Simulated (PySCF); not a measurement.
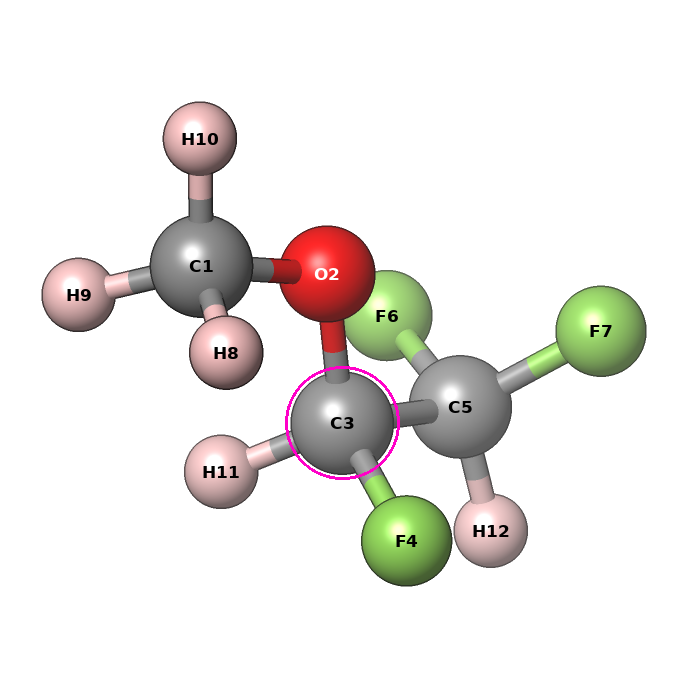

Depth is shown by fading: the farther an atom, the more it takes the colour of the background. Circles mark the stereogenic atoms. The geometry was computed by an optimisation with PBE0-D3(BJ)/def2-SVP. No frequency run is at hand to confirm it as a minimum.

### What are the Cahn–Ingold–Prelog descriptors?

C3: R (priorities F4 > O2 > C5 > H11).

### Give a SMILES with the stereochemistry.

CO[C@H](F)C(F)F

Time and hardware: the PBE0-D3(BJ)/def2-SVP geometry optimisation behind this (12 atoms in its input) needed 61 s (wall time) on one thread of Arm Neoverse V2, with a peak memory of 0.57 GiB. The host was shared, so the time is rough.
